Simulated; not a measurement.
## BPNH7: molecular dynamics (part 1 of 5)

- system: BPNH7
- method: RKS r2SCAN/def2-SVP

It belongs to a series of runs on one base structure; here: dynamics from the highest image of the converged band. Figures and captions count atoms from 1; the log counts them from 0 in places.

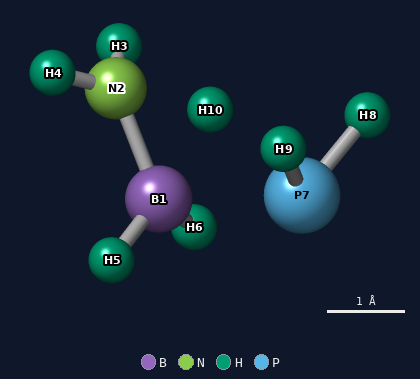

**Figure 1.** The input geometry (ball-and-stick view, seen at a tilt; atoms are numbered from 1 in the order of the input). Bond lengths as drawn: B–H 1.21 Å, B–N 1.54 Å, H–N 1.01 Å and H–P 1.43 Å.

Input:
```yaml
crystal:
  periodic: [false, false, false]
  atoms:
    - { symbol: B, position_ang: [0.032006, 0.19229, 0.398939] }
    - { symbol: "N", position_ang: [-0.071714, -0.218193, 1.883315] }
    - { symbol: H, position_ang: [-0.841738, -0.811766, 2.174243] }
    - { symbol: H, position_ang: [0.782836, -0.391789, 2.402453] }
    - { symbol: H, position_ang: [1.15885, 0.266945, -0.038709] }
    - { symbol: H, position_ang: [-0.843467, -0.241012, -0.316686] }
    - { symbol: P, position_ang: [-0.493727, 2.32314, 0.302468] }
    - { symbol: H, position_ang: [-1.740127, 2.546319, 0.964578] }
    - { symbol: H, position_ang: [0.290176, 3.055872, 1.245954] }
    - { symbol: H, position_ang: [-0.363796, 1.136494, 1.510047] }
basis:
  gaussian: { orbitals: def2-SVP }
hamiltonian:
  xc: r2scan
md:
  timestep: 0.5
  n_steps: 200
  ensemble: nve
  temperature: 100.0
  initial_velocities: maxwell_boltzmann
  seed: 6753
```

Command:
```bash
dft run input.yaml --threads 2 --pin off --max-ram 3072MiB --backend cpu --events-out ev --progress --plain --runs-dir out
```

Output:
```
Engine: dft, x86_64-unknown-linux-gnu
Functional definition: r2SCAN
  parameter k0 = 0.174
  parameter k1 = 0.065
  parameter a1 = 4.9479
  exchange = r2scan_x(k0 = k0, k1 = k1, a1 = a1)
  correlation = r2scan_c
939 factors; their error is unknown
mean field evaluation 1: about -11554.9877 eV, gradient 5.2e1 eV
mean field evaluation 2: about -11539.2191 eV, gradient 9.1e1 eV
mean field evaluation 4: about -11561.1365 eV, gradient 5.0e0 eV
mean field evaluation 8: about -11561.2218 eV, gradient 5.1e-2 eV
mean field evaluation 16: about -11561.1937 eV, gradient 1.1e-5 eV
mean field -11561.19373215 eV, -424.8660331980 hartree, gradient 1.1e-5 eV, S^2 0.000000; 0 other end points of the search recorded, 0 dependent functions left out
the calculation of the forces begins
reference -11561.19374157 eV, -424.8660335441 hartree; 17, 17 occupied and 64, 64 virtual orbitals, 939 factors
md step     0: t =     0.00 fs  T =   100.0 K  F+E_penalty+E_count = -11561.19373215 eV  E_kin = 0.103408 eV  conserved = -11561.09032415 eV  (26 SCF iters)
these checks for a lower state are left out or cut short: starts, cluster_reference, orbital_swaps, neighbouring_geometries, increment
939 factors; their error is unknown
mean field -11561.19260851 eV, -424.8659919049 hartree, gradient 2.1e-5 eV, S^2 0.000000; 0 other end points of the search recorded, 0 dependent functions left out
the calculation of the forces begins
reference -11561.19261793 eV, -424.8659922510 hartree; 17, 17 occupied and 64, 64 virtual orbitals, 939 factors
md step     1: t =     0.50 fs  T =    98.9 K  F+E_penalty+E_count = -11561.19260851 eV  E_kin = 0.102307 eV  conserved = -11561.09030178 eV  (29 SCF iters)
[... from here on the SCF iterations and repeated set-up lines of each step are left out, up to the last step ...]
md step     2: t =     1.00 fs  T =    95.8 K  F+E_penalty+E_count = -11561.18935199 eV  E_kin = 0.099108 eV  conserved = -11561.09024367 eV  (29 SCF iters)
md step     3: t =     1.50 fs  T =    91.6 K  F+E_penalty+E_count = -11561.18486605 eV  E_kin = 0.094693 eV  conserved = -11561.09017341 eV  (29 SCF iters)
md step     4: t =     2.00 fs  T =    87.2 K  F+E_penalty+E_count = -11561.18024317 eV  E_kin = 0.090125 eV  conserved = -11561.09011866 eV  (28 SCF iters)
md step     5: t =     2.50 fs  T =    83.4 K  F+E_penalty+E_count = -11561.17633888 eV  E_kin = 0.086241 eV  conserved = -11561.09009829 eV  (28 SCF iters)
md step     6: t =     3.00 fs  T =    80.6 K  F+E_penalty+E_count = -11561.17347569 eV  E_kin = 0.083360 eV  conserved = -11561.09011533 eV  (28 SCF iters)
md step     7: t =     3.50 fs  T =    78.6 K  F+E_penalty+E_count = -11561.17139468 eV  E_kin = 0.081238 eV  conserved = -11561.09015647 eV  (29 SCF iters)
md step     8: t =     4.00 fs  T =    76.6 K  F+E_penalty+E_count = -11561.16945999 eV  E_kin = 0.079261 eV  conserved = -11561.09019925 eV  (29 SCF iters)
md step     9: t =     4.50 fs  T =    74.3 K  F+E_penalty+E_count = -11561.16700761 eV  E_kin = 0.076785 eV  conserved = -11561.09022224 eV  (29 SCF iters)
md step    10: t =     5.00 fs  T =    71.0 K  F+E_penalty+E_count = -11561.16367832 eV  E_kin = 0.073464 eV  conserved = -11561.09021412 eV  (29 SCF iters)
md step    11: t =     5.50 fs  T =    67.1 K  F+E_penalty+E_count = -11561.15959262 eV  E_kin = 0.069414 eV  conserved = -11561.09017874 eV  (29 SCF iters)
md step    12: t =     6.00 fs  T =    63.0 K  F+E_penalty+E_count = -11561.15529479 eV  E_kin = 0.065162 eV  conserved = -11561.09013237 eV  (29 SCF iters)
md step    13: t =     6.50 fs  T =    59.4 K  F+E_penalty+E_count = -11561.15149812 eV  E_kin = 0.061401 eV  conserved = -11561.09009675 eV  (29 SCF iters)
md step    14: t =     7.00 fs  T =    56.7 K  F+E_penalty+E_count = -11561.14874981 eV  E_kin = 0.058662 eV  conserved = -11561.09008800 eV  (29 SCF iters)
md step    15: t =     7.50 fs  T =    55.2 K  F+E_penalty+E_count = -11561.14718339 eV  E_kin = 0.057075 eV  conserved = -11561.09010821 eV  (29 SCF iters)
md step    16: t =     8.00 fs  T =    54.5 K  F+E_penalty+E_count = -11561.14648807 eV  E_kin = 0.056344 eV  conserved = -11561.09014398 eV  (30 SCF iters)
md step    17: t =     8.50 fs  T =    54.1 K  F+E_penalty+E_count = -11561.14611529 eV  E_kin = 0.055942 eV  conserved = -11561.09017351 eV  (30 SCF iters)
md step    18: t =     9.00 fs  T =    53.6 K  F+E_penalty+E_count = -11561.14561547 eV  E_kin = 0.055438 eV  conserved = -11561.09017773 eV  (27 SCF iters)
md step    19: t =     9.50 fs  T =    53.0 K  F+E_penalty+E_count = -11561.14493135 eV  E_kin = 0.054781 eV  conserved = -11561.09015017 eV  (30 SCF iters)
md step    20: t =    10.00 fs  T =    52.6 K  F+E_penalty+E_count = -11561.14449735 eV  E_kin = 0.054397 eV  conserved = -11561.09010021 eV  (30 SCF iters)
md step    21: t =    10.50 fs  T =    53.2 K  F+E_penalty+E_count = -11561.14509269 eV  E_kin = 0.055044 eV  conserved = -11561.09004895 eV  (30 SCF iters)
md step    22: t =    11.00 fs  T =    55.6 K  F+E_penalty+E_count = -11561.14751556 eV  E_kin = 0.057497 eV  conserved = -11561.09001873 eV  (30 SCF iters)
md step    23: t =    11.50 fs  T =    60.2 K  F+E_penalty+E_count = -11561.15223660 eV  E_kin = 0.062214 eV  conserved = -11561.09002214 eV  (30 SCF iters)
md step    24: t =    12.00 fs  T =    66.9 K  F+E_penalty+E_count = -11561.15920383 eV  E_kin = 0.069149 eV  conserved = -11561.09005514 eV  (29 SCF iters)
md step    25: t =    12.50 fs  T =    75.2 K  F+E_penalty+E_count = -11561.16790461 eV  E_kin = 0.077806 eV  conserved = -11561.09009854 eV  (29 SCF iters)
md step    26: t =    13.00 fs  T =    84.7 K  F+E_penalty+E_count = -11561.17766678 eV  E_kin = 0.087541 eV  conserved = -11561.09012552 eV  (29 SCF iters)
md step    27: t =    13.50 fs  T =    94.7 K  F+E_penalty+E_count = -11561.18807618 eV  E_kin = 0.097963 eV  conserved = -11561.09011303 eV  (29 SCF iters)
md step    28: t =    14.00 fs  T =   105.7 K  F+E_penalty+E_count = -11561.19933674 eV  E_kin = 0.109286 eV  conserved = -11561.09005107 eV  (30 SCF iters)
md step    29: t =    14.50 fs  T =   118.4 K  F+E_penalty+E_count = -11561.21242869 eV  E_kin = 0.122482 eV  conserved = -11561.08994689 eV  (30 SCF iters)
md step    30: t =    15.00 fs  T =   134.6 K  F+E_penalty+E_count = -11561.22899850 eV  E_kin = 0.139175 eV  conserved = -11561.08982306 eV  (30 SCF iters)
md step    31: t =    15.50 fs  T =   156.0 K  F+E_penalty+E_count = -11561.25101333 eV  E_kin = 0.161303 eV  conserved = -11561.08971017 eV  (30 SCF iters)
md step    32: t =    16.00 fs  T =   184.4 K  F+E_penalty+E_count = -11561.28029783 eV  E_kin = 0.190660 eV  conserved = -11561.08963741 eV  (30 SCF iters)
md step    33: t =    16.50 fs  T =   220.9 K  F+E_penalty+E_count = -11561.31810173 eV  E_kin = 0.228475 eV  conserved = -11561.08962696 eV  (30 SCF iters)
md step    34: t =    17.00 fs  T =   266.0 K  F+E_penalty+E_count = -11561.36479208 eV  E_kin = 0.275096 eV  conserved = -11561.08969642 eV  (30 SCF iters)
md step    35: t =    17.50 fs  T =   318.9 K  F+E_penalty+E_count = -11561.41964087 eV  E_kin = 0.329773 eV  conserved = -11561.08986777 eV  (30 SCF iters)
md step    36: t =    18.00 fs  T =   377.5 K  F+E_penalty+E_count = -11561.48058254 eV  E_kin = 0.390410 eV  conserved = -11561.09017220 eV  (30 SCF iters)
md step    37: t =    18.50 fs  T =   438.3 K  F+E_penalty+E_count = -11561.54389237 eV  E_kin = 0.453267 eV  conserved = -11561.09062567 eV  (27 SCF iters)
md step    38: t =    19.00 fs  T =   496.1 K  F+E_penalty+E_count = -11561.60413323 eV  E_kin = 0.512972 eV  conserved = -11561.09116077 eV  (30 SCF iters)
md step    39: t =    19.50 fs  T =   545.2 K  F+E_penalty+E_count = -11561.65532895 eV  E_kin = 0.563796 eV  conserved = -11561.09153291 eV  (29 SCF iters)
md step    40: t =    20.00 fs  T =   583.3 K  F+E_penalty+E_count = -11561.69451690 eV  E_kin = 0.603174 eV  conserved = -11561.09134334 eV  (29 SCF iters)
md step    41: t =    20.50 fs  T =   615.6 K  F+E_penalty+E_count = -11561.72698337 eV  E_kin = 0.636592 eV  conserved = -11561.09039179 eV  (30 SCF iters)
md step    42: t =    21.00 fs  T =   656.5 K  F+E_penalty+E_count = -11561.76806723 eV  E_kin = 0.678834 eV  conserved = -11561.08923312 eV  (30 SCF iters)
md step    43: t =    21.50 fs  T =   720.9 K  F+E_penalty+E_count = -11561.83457451 eV  E_kin = 0.745514 eV  conserved = -11561.08906042 eV  (29 SCF iters)
md step    44: t =    22.00 fs  T =   810.5 K  F+E_penalty+E_count = -11561.92852798 eV  E_kin = 0.838074 eV  conserved = -11561.09045433 eV  (29 SCF iters)
md step    45: t =    22.50 fs  T =   906.6 K  F+E_penalty+E_count = -11562.02998895 eV  E_kin = 0.937456 eV  conserved = -11561.09253296 eV  (29 SCF iters)
md step    46: t =    23.00 fs  T =   982.0 K  F+E_penalty+E_count = -11562.10942489 eV  E_kin = 1.015515 eV  conserved = -11561.09391031 eV  (29 SCF iters)
md step    47: t =    23.50 fs  T =  1018.3 K  F+E_penalty+E_count = -11562.14703732 eV  E_kin = 1.053022 eV  conserved = -11561.09401498 eV  (28 SCF iters)
md step    48: t =    24.00 fs  T =  1013.6 K  F+E_penalty+E_count = -11562.14133405 eV  E_kin = 1.048146 eV  conserved = -11561.09318845 eV  (28 SCF iters)
md step    49: t =    24.50 fs  T =   979.4 K  F+E_penalty+E_count = -11562.10482103 eV  E_kin = 1.012782 eV  conserved = -11561.09203858 eV  (30 SCF iters)
md step    50: t =    25.00 fs  T =   932.5 K  F+E_penalty+E_count = -11562.05527562 eV  E_kin = 0.964277 eV  conserved = -11561.09099837 eV  (29 SCF iters)
md step    51: t =    25.50 fs  T =   888.6 K  F+E_penalty+E_count = -11562.00915063 eV  E_kin = 0.918903 eV  conserved = -11561.09024794 eV  (29 SCF iters)
md step    52: t =    26.00 fs  T =   859.5 K  F+E_penalty+E_count = -11561.97857344 eV  E_kin = 0.888763 eV  conserved = -11561.08981004 eV  (29 SCF iters)
md step    53: t =    26.50 fs  T =   852.1 K  F+E_penalty+E_count = -11561.97079777 eV  E_kin = 0.881157 eV  conserved = -11561.08964060 eV  (29 SCF iters)
md step    54: t =    27.00 fs  T =   869.3 K  F+E_penalty+E_count = -11561.98867142 eV  E_kin = 0.898956 eV  conserved = -11561.08971557 eV  (29 SCF iters)
md step    55: t =    27.50 fs  T =   910.0 K  F+E_penalty+E_count = -11562.03100990 eV  E_kin = 0.940973 eV  conserved = -11561.09003729 eV  (28 SCF iters)
md step    56: t =    28.00 fs  T =   968.9 K  F+E_penalty+E_count = -11562.09254581 eV  E_kin = 1.001897 eV  conserved = -11561.09064858 eV  (27 SCF iters)
md step    57: t =    28.50 fs  T =  1036.5 K  F+E_penalty+E_count = -11562.16339233 eV  E_kin = 1.071790 eV  conserved = -11561.09160215 eV  (28 SCF iters)
md step    58: t =    29.00 fs  T =  1098.3 K  F+E_penalty+E_count = -11562.22854769 eV  E_kin = 1.135686 eV  conserved = -11561.09286196 eV  (29 SCF iters)
md step    59: t =    29.50 fs  T =  1136.1 K  F+E_penalty+E_count = -11562.26893610 eV  E_kin = 1.174789 eV  conserved = -11561.09414743 eV  (29 SCF iters)
md step    60: t =    30.00 fs  T =  1132.8 K  F+E_penalty+E_count = -11562.26622711 eV  E_kin = 1.171427 eV  conserved = -11561.09480051 eV  (29 SCF iters)
md step    61: t =    30.50 fs  T =  1082.2 K  F+E_penalty+E_count = -11562.21302744 eV  E_kin = 1.119079 eV  conserved = -11561.09394842 eV  (29 SCF iters)
md step    62: t =    31.00 fs  T =   999.6 K  F+E_penalty+E_count = -11562.12507612 eV  E_kin = 1.033690 eV  conserved = -11561.09138617 eV  (29 SCF iters)
md step    63: t =    31.50 fs  T =   922.4 K  F+E_penalty+E_count = -11562.04241071 eV  E_kin = 0.953806 eV  conserved = -11561.08860486 eV  (29 SCF iters)
md step    64: t =    32.00 fs  T =   888.2 K  F+E_penalty+E_count = -11562.00650856 eV  E_kin = 0.918515 eV  conserved = -11561.08799402 eV  (27 SCF iters)
md step    65: t =    32.50 fs  T =   905.6 K  F+E_penalty+E_count = -11562.02654128 eV  E_kin = 0.936465 eV  conserved = -11561.09007666 eV  (28 SCF iters)
md step    66: t =    33.00 fs  T =   946.9 K  F+E_penalty+E_count = -11562.07196757 eV  E_kin = 0.979144 eV  conserved = -11561.09282329 eV  (28 SCF iters)
md step    67: t =    33.50 fs  T =   973.2 K  F+E_penalty+E_count = -11562.10061975 eV  E_kin = 1.006416 eV  conserved = -11561.09420395 eV  (28 SCF iters)
md step    68: t =    34.00 fs  T =   962.0 K  F+E_penalty+E_count = -11562.08871341 eV  E_kin = 0.994815 eV  conserved = -11561.09389831 eV  (28 SCF iters)
md step    69: t =    34.50 fs  T =   913.9 K  F+E_penalty+E_count = -11562.03767223 eV  E_kin = 0.945000 eV  conserved = -11561.09267251 eV  (28 SCF iters)
md step    70: t =    35.00 fs  T =   844.1 K  F+E_penalty+E_count = -11561.96414301 eV  E_kin = 0.872829 eV  conserved = -11561.09131413 eV  (28 SCF iters)
md step    71: t =    35.50 fs  T =   771.7 K  F+E_penalty+E_count = -11561.88819881 eV  E_kin = 0.797958 eV  conserved = -11561.09024067 eV  (28 SCF iters)
md step    72: t =    36.00 fs  T =   712.6 K  F+E_penalty+E_count = -11561.82641547 eV  E_kin = 0.736845 eV  conserved = -11561.08957092 eV  (28 SCF iters)
md step    73: t =    36.50 fs  T =   677.1 K  F+E_penalty+E_count = -11561.78944790 eV  E_kin = 0.700155 eV  conserved = -11561.08929337 eV  (28 SCF iters)
md step    74: t =    37.00 fs  T =   669.6 K  F+E_penalty+E_count = -11561.78180596 eV  E_kin = 0.692422 eV  conserved = -11561.08938424 eV  (28 SCF iters)
md step    75: t =    37.50 fs  T =   688.7 K  F+E_penalty+E_count = -11561.80205564 eV  E_kin = 0.712199 eV  conserved = -11561.08985664 eV  (29 SCF iters)
md step    76: t =    38.00 fs  T =   727.1 K  F+E_penalty+E_count = -11561.84267173 eV  E_kin = 0.751922 eV  conserved = -11561.09074924 eV  (27 SCF iters)
md step    77: t =    38.50 fs  T =   771.4 K  F+E_penalty+E_count = -11561.88973606 eV  E_kin = 0.797690 eV  conserved = -11561.09204613 eV  (28 SCF iters)
md step    78: t =    39.00 fs  T =   802.9 K  F+E_penalty+E_count = -11561.92375077 eV  E_kin = 0.830240 eV  conserved = -11561.09351097 eV  (28 SCF iters)
md step    79: t =    39.50 fs  T =   802.1 K  F+E_penalty+E_count = -11561.92398422 eV  E_kin = 0.829480 eV  conserved = -11561.09450377 eV  (28 SCF iters)
md step    80: t =    40.00 fs  T =   758.7 K  F+E_penalty+E_count = -11561.87862845 eV  E_kin = 0.784562 eV  conserved = -11561.09406607 eV  (28 SCF iters)
md step    81: t =    40.50 fs  T =   683.3 K  F+E_penalty+E_count = -11561.79838975 eV  E_kin = 0.706619 eV  conserved = -11561.09177059 eV  (28 SCF iters)
md step    82: t =    41.00 fs  T =   610.8 K  F+E_penalty+E_count = -11561.72054304 eV  E_kin = 0.631582 eV  conserved = -11561.08896096 eV  (28 SCF iters)
md step    83: t =    41.50 fs  T =   579.5 K  F+E_penalty+E_count = -11561.68744700 eV  E_kin = 0.599222 eV  conserved = -11561.08822466 eV  (28 SCF iters)
md step    84: t =    42.00 fs  T =   598.9 K  F+E_penalty+E_count = -11561.70972152 eV  E_kin = 0.619355 eV  conserved = -11561.09036604 eV  (28 SCF iters)
md step    85: t =    42.50 fs  T =   640.2 K  F+E_penalty+E_count = -11561.75527754 eV  E_kin = 0.662023 eV  conserved = -11561.09325477 eV  (28 SCF iters)
md step    86: t =    43.00 fs  T =   661.9 K  F+E_penalty+E_count = -11561.77906709 eV  E_kin = 0.684468 eV  conserved = -11561.09459878 eV  (28 SCF iters)
md step    87: t =    43.50 fs  T =   641.1 K  F+E_penalty+E_count = -11561.75698244 eV  E_kin = 0.662927 eV  conserved = -11561.09405584 eV  (28 SCF iters)
md step    88: t =    44.00 fs  T =   580.9 K  F+E_penalty+E_count = -11561.69327937 eV  E_kin = 0.600718 eV  conserved = -11561.09256102 eV  (28 SCF iters)
md step    89: t =    44.50 fs  T =   500.2 K  F+E_penalty+E_count = -11561.60829516 eV  E_kin = 0.517265 eV  conserved = -11561.09102992 eV  (28 SCF iters)
md step    90: t =    45.00 fs  T =   420.4 K  F+E_penalty+E_count = -11561.52466291 eV  E_kin = 0.434774 eV  conserved = -11561.08988888 eV  (28 SCF iters)
md step    91: t =    45.50 fs  T =   358.7 K  F+E_penalty+E_count = -11561.46007914 eV  E_kin = 0.370885 eV  conserved = -11561.08919436 eV  (28 SCF iters)
md step    92: t =    46.00 fs  T =   325.7 K  F+E_penalty+E_count = -11561.42567613 eV  E_kin = 0.336800 eV  conserved = -11561.08887620 eV  (28 SCF iters)
md step    93: t =    46.50 fs  T =   326.6 K  F+E_penalty+E_count = -11561.42663333 eV  E_kin = 0.337743 eV  conserved = -11561.08889058 eV  (28 SCF iters)
md step    94: t =    47.00 fs  T =   361.1 K  F+E_penalty+E_count = -11561.46269389 eV  E_kin = 0.373433 eV  conserved = -11561.08926085 eV  (28 SCF iters)
md step    95: t =    47.50 fs  T =   423.4 K  F+E_penalty+E_count = -11561.52789441 eV  E_kin = 0.437856 eV  conserved = -11561.09003808 eV  (28 SCF iters)
md step    96: t =    48.00 fs  T =   501.8 K  F+E_penalty+E_count = -11561.61008067 eV  E_kin = 0.518879 eV  conserved = -11561.09120169 eV  (27 SCF iters)
md step    97: t =    48.50 fs  T =   579.5 K  F+E_penalty+E_count = -11561.69173759 eV  E_kin = 0.599233 eV  conserved = -11561.09250437 eV  (28 SCF iters)
md step    98: t =    49.00 fs  T =   639.2 K  F+E_penalty+E_count = -11561.75436996 eV  E_kin = 0.661031 eV  conserved = -11561.09333941 eV  (28 SCF iters)
md step    99: t =    49.50 fs  T =   672.2 K  F+E_penalty+E_count = -11561.78796920 eV  E_kin = 0.695076 eV  conserved = -11561.09289308 eV  (28 SCF iters)
md step   100: t =    50.00 fs  T =   688.0 K  F+E_penalty+E_count = -11561.80241570 eV  E_kin = 0.711483 eV  conserved = -11561.09093304 eV  (28 SCF iters)
md step   101: t =    50.50 fs  T =   715.9 K  F+E_penalty+E_count = -11561.82905643 eV  E_kin = 0.740306 eV  conserved = -11561.08875079 eV  (28 SCF iters)
md step   102: t =    51.00 fs  T =   785.4 K  F+E_penalty+E_count = -11561.90060758 eV  E_kin = 0.812129 eV  conserved = -11561.08847827 eV  (28 SCF iters)
md step   103: t =    51.50 fs  T =   899.7 K  F+E_penalty+E_count = -11562.02095334 eV  E_kin = 0.930347 eV  conserved = -11561.09060602 eV  (28 SCF iters)
md step   104: t =    52.00 fs  T =  1030.0 K  F+E_penalty+E_count = -11562.15843411 eV  E_kin = 1.065130 eV  conserved = -11561.09330396 eV  (28 SCF iters)
md step   105: t =    52.50 fs  T =  1137.9 K  F+E_penalty+E_count = -11562.27142116 eV  E_kin = 1.176700 eV  conserved = -11561.09472095 eV  (28 SCF iters)
md step   106: t =    53.00 fs  T =  1200.2 K  F+E_penalty+E_count = -11562.33571776 eV  E_kin = 1.241132 eV  conserved = -11561.09458598 eV  (28 SCF iters)
md step   107: t =    53.50 fs  T =  1215.4 K  F+E_penalty+E_count = -11562.35045648 eV  E_kin = 1.256834 eV  conserved = -11561.09362214 eV  (28 SCF iters)
md step   108: t =    54.00 fs  T =  1195.4 K  F+E_penalty+E_count = -11562.32867058 eV  E_kin = 1.236158 eV  conserved = -11561.09251301 eV  (28 SCF iters)
md step   109: t =    54.50 fs  T =  1156.0 K  F+E_penalty+E_count = -11562.28699740 eV  E_kin = 1.195431 eV  conserved = -11561.09156644 eV  (28 SCF iters)
md step   110: t =    55.00 fs  T =  1111.7 K  F+E_penalty+E_count = -11562.24038901 eV  E_kin = 1.149549 eV  conserved = -11561.09084006 eV  (29 SCF iters)
md step   111: t =    55.50 fs  T =  1073.7 K  F+E_penalty+E_count = -11562.20062097 eV  E_kin = 1.110288 eV  conserved = -11561.09033268 eV  (29 SCF iters)
md step   112: t =    56.00 fs  T =  1050.1 K  F+E_penalty+E_count = -11562.17595172 eV  E_kin = 1.085875 eV  conserved = -11561.09007689 eV  (29 SCF iters)
```

Time and hardware: the r2SCAN/def2-SVP dynamics run behind this (10 atoms in its input) took 2.6 min of wall time on 2 threads of AMD EPYC 9R45 (Zen 5), with a peak memory of 0.15 GiB. The host was shared, so the time is rough. The program was a development build.
